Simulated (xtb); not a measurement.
Run report: CH8NOSi (charge +1), frequency calculation (part 1 of 2)

System: CH8NOSi, charge +1, SMILES [NH3+]CO[SiH3].
Method: GFN1-xTB (xtb 6.7.1).

The geometry was optimised with GFN1-xTB.

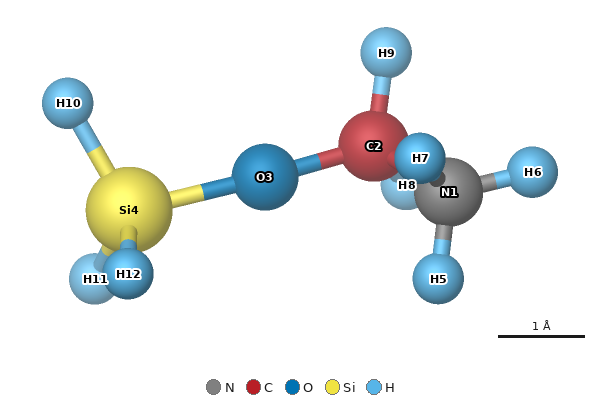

*The input geometry (ball-and-stick view, seen at a tilt; atoms are numbered from 1 in the order of the input).*

**Input file (struc.xyz)**
```
12
CH8NOSi
N     -1.31227400     0.91586900     0.68730200
C     -0.65765600    -0.46098700     0.71086600
O      0.38843100    -0.41239400    -0.14703800
Si     1.68922500    -0.47180000    -1.16635900
H     -1.59749000     1.11217600    -0.26976500
H     -2.11302500     0.95800300     1.31106800
H     -0.61231800     1.60184400     0.96186000
H     -1.43250000    -1.17659800     0.40217400
H     -0.35121100    -0.63945700     1.75106300
H      2.83897200    -0.78469100    -0.34783800
H      1.39791400    -1.49473000    -2.14543500
H      1.76194100     0.85275400    -1.74789600
```

**File input.inp**
```
$hess
   step=0.0002
$end
```

Launch command:
```bash
xtb struc.xyz --input input.inp --gfn 1 --chrg 1 --hess > out.txt
```

**Log**
```
* xtb version 6.7.1
   ID    Z sym.   atoms
    1    7 N      1
    2    6 C      2
    3    8 O      3
    4   14 Si     4
    5    1 H      5-12

           -------------------------------------------------
          |                Calculation Setup                |
           -------------------------------------------------

          program call               : xtb struc.xyz --input input.inp --gfn 1 --chrg 1 --hess
          coordinate file            : struc.xyz
          omp threads                :                     1

           -------------------------------------------------
          |                 G F N 1 - x T B                 |
           -------------------------------------------------

      * Hamiltonian:
        H0-scaling (s, p, d)           1.850000    2.250000    2.000000
        zeta-weighting                 0.000000
      * Dispersion:
        s8                             2.400000
        a1                             0.630000
        a2                             5.000000
        s9                             0.000000
      * Repulsion:
        kExp                           1.500000
        rExp                           1.000000
      * Coulomb:
        alpha                          2.000000
        third order                    atomic
        anisotropic                    false
      * Halogen bond correction:
        rad-scale                      1.300000
        damping                        0.440000

          ...................................................
          :                      SETUP                      :
          :.................................................:
          :  # basis functions                  38          :
          :  # atomic orbitals                  37          :
          :  # shells                           25          :
          :  # electrons                        26          :
          :  # halogen bonds                     0          :
          :  max. iterations                   250          :
          :  Hamiltonian                  GFN1-xTB          :
          :  restarted?                      false          :
          :  GBSA solvation                  false          :
          :  PC potential                    false          :
          :  electronic temp.          300.0000000     K    :
          :  accuracy                    1.0000000          :
          :  -> integral cutoff          0.2500000E+02      :
          :  -> integral neglect         0.1000000E-07      :
          :  -> SCF convergence          0.1000000E-05 Eh   :
          :  -> wf. convergence          0.2000000E-04 e    :
          :  Broyden damping             0.4000000          :
          :  net charge                          1          :
          :  unpaired electrons                  0          :
          ...................................................

 iter      E             dE          RMSdq      gap      omega  full diag
   1    -15.8958871 -0.158959E+02  0.632E+00    7.56       0.0  T
   2    -15.9711194 -0.752323E-01  0.349E+00    6.73       1.0  T
   3    -15.9772164 -0.609697E-02  0.104E+00    4.97       1.0  T
   4    -15.9778020 -0.585559E-03  0.141E-01    4.97       1.0  T
   5    -15.9779142 -0.112286E-03  0.512E-02    5.02       1.0  T
   6    -15.9779376 -0.233502E-04  0.170E-02    5.04       1.7  T
   7    -15.9779395 -0.186427E-05  0.462E-03    5.06       6.2  T
   8    -15.9779396 -0.162968E-06  0.127E-03    5.06      22.7  T
   9    -15.9779396 -0.800358E-08  0.659E-05    5.06     437.9  T
  10    -15.9779396 -0.146674E-10  0.120E-05    5.06    2413.0  T

   *** convergence criteria satisfied after 10 iterations ***

         #    Occupation            Energy/Eh            Energy/eV
      -------------------------------------------------------------
         1        2.0000           -1.0728612             -29.1940
       ...           ...                  ...                  ...
         7        2.0000           -0.7969090             -21.6850
         8        2.0000           -0.7907072             -21.5162
         9        2.0000           -0.7134559             -19.4141
        10        2.0000           -0.7102277             -19.3263
        11        2.0000           -0.6855865             -18.6558
        12        2.0000           -0.5877426             -15.9933
        13        2.0000           -0.5851074             -15.9216 (HOMO)
        14                         -0.3991750             -10.8621 (LUMO)
        15                         -0.3414965              -9.2926
        16                         -0.3333932              -9.0721
        17                         -0.3277298              -8.9180
        18                         -0.3197678              -8.7013
       ...                                ...                  ...
        37                          1.2609000              34.3108
      -------------------------------------------------------------
                  HL-Gap            0.1859324 Eh            5.0595 eV
             Fermi-level           -0.4921412 Eh          -13.3918 eV

 SCC (total)                   0 d,  0 h,  0 min,  0.013 sec
 SCC setup                      ...        0 min,  0.000 sec (  0.846%)
 Dispersion                     ...        0 min,  0.000 sec (  0.367%)
 classical contributions        ...        0 min,  0.000 sec (  0.153%)
 integral evaluation            ...        0 min,  0.003 sec ( 25.750%)
 iterations                     ...        0 min,  0.003 sec ( 24.029%)
 molecular gradient             ...        0 min,  0.006 sec ( 47.627%)
 printout                       ...        0 min,  0.000 sec (  1.172%)

         :::::::::::::::::::::::::::::::::::::::::::::::::::::
         ::                     SUMMARY                     ::
         :::::::::::::::::::::::::::::::::::::::::::::::::::::
         :: total energy             -15.835739296322 Eh    ::
         :: gradient norm              0.000049582142 Eh/a0 ::
         :: HOMO-LUMO gap              5.059477210493 eV    ::
         ::.................................................::
         :: SCC energy               -15.977939623887 Eh    ::
         :: -> electrostatic           0.155286401163 Eh    ::
         :: repulsion energy           0.145557274566 Eh    ::
         :: dispersion energy         -0.003356947001 Eh    ::
         :: halogen bond corr.         0.000000000000 Eh    ::
         :: add. restraining           0.000000000000 Eh    ::
         :: total charge               1.000000000000 e     ::
         :::::::::::::::::::::::::::::::::::::::::::::::::::::

           -------------------------------------------------
          |                Numerical Hessian                |
           -------------------------------------------------
step length          :   0.00020
SCC accuracy         :   0.30000
Hessian scale factor :   1.00000
frozen atoms in %    :   0.00000    0
RMS gradient         :   0.00005
estimated CPU  time      0.01 min

writing file <hessian>.

 projected vibrational frequencies (cm⁻¹)
eigval :       -0.00    -0.00     0.00     0.00     0.00     0.00
eigval :       48.79   112.57   145.58   203.65   414.11   589.28
eigval :      597.25   633.12   829.38   840.06   842.43   844.60
eigval :      845.83  1006.71  1158.06  1245.81  1282.66  1334.49
eigval :     1347.80  1436.64  1474.06  1497.95  2237.71  2255.55
eigval :     2260.31  2965.90  2993.33  3353.68  3446.53  3465.94
           -------------------------------------------------
          |                Property Printout                |
           -------------------------------------------------

    * Orbital Energies and Occupations

         #    Occupation            Energy/Eh            Energy/eV
      -------------------------------------------------------------
         1        2.0000           -1.0728612             -29.1940
         2        2.0000           -0.9881238             -26.8882
         3        2.0000           -0.8901000             -24.2209
         4        2.0000           -0.8615286             -23.4434
         5        2.0000           -0.8605080             -23.4156
         6        2.0000           -0.8282473             -22.5378
         7        2.0000           -0.7969089             -21.6850
         8        2.0000           -0.7907072             -21.5162
         9        2.0000           -0.7134561             -19.4141
        10        2.0000           -0.7102277             -19.3263
        11        2.0000           -0.6855866             -18.6558
        12        2.0000           -0.5877426             -15.9933
        13        2.0000           -0.5851074             -15.9216 (HOMO)
        14                         -0.3991750             -10.8621 (LUMO)
        15                         -0.3414964              -9.2926
        16                         -0.3333931              -9.0721
        17                         -0.3277299              -8.9180
        18                         -0.3197677              -8.7013
        19                         -0.2917873              -7.9399
        20                         -0.2898205              -7.8864
        21                         -0.2726090              -7.4181
        22                         -0.2627524              -7.1499
        23                         -0.1793939              -4.8816
        24                         -0.1749238              -4.7599
       ...                                ...                  ...
        37                          1.2609000              34.3108
      -------------------------------------------------------------
                  HL-Gap            0.1859324 Eh            5.0595 eV
             Fermi-level           -0.4921412 Eh          -13.3918 eV

  Mulliken/CM5 charges         n(s)   n(p)   n(d)
     1N    -0.24919 -0.86503   1.461  3.788  0.000
     2C     0.32156  0.29099   0.990  2.688  0.000
     3O    -0.41401 -0.48026   1.627  4.787  0.000
     4Si    0.42697  0.16275   1.225  1.636  0.712
     5H     0.29719  0.48532   0.703  0.000  0.000
     6H     0.28855  0.47387   0.711  0.000  0.000
     7H     0.29717  0.48529   0.703  0.000  0.000
     8H     0.08524  0.15562   0.915  0.000  0.000
     9H     0.08524  0.15563   0.915  0.000  0.000
    10H    -0.04048  0.05111   1.040  0.000  0.000
    11H    -0.04053  0.05107   1.041  0.000  0.000
    12H    -0.05772  0.03364   1.058  0.000  0.000

Wiberg/Mayer (AO) data.
largest (>0.10) Wiberg bond orders for each atom

 ---------------------------------------------------------------------------
     #   Z sym  total        # sym  WBO       # sym  WBO       # sym  WBO
```

The xtb run behind this (12 atoms in its input) took 0.92 s of wall time on one thread of Intel Xeon at 2.7 GHz. The host was shared with other jobs.
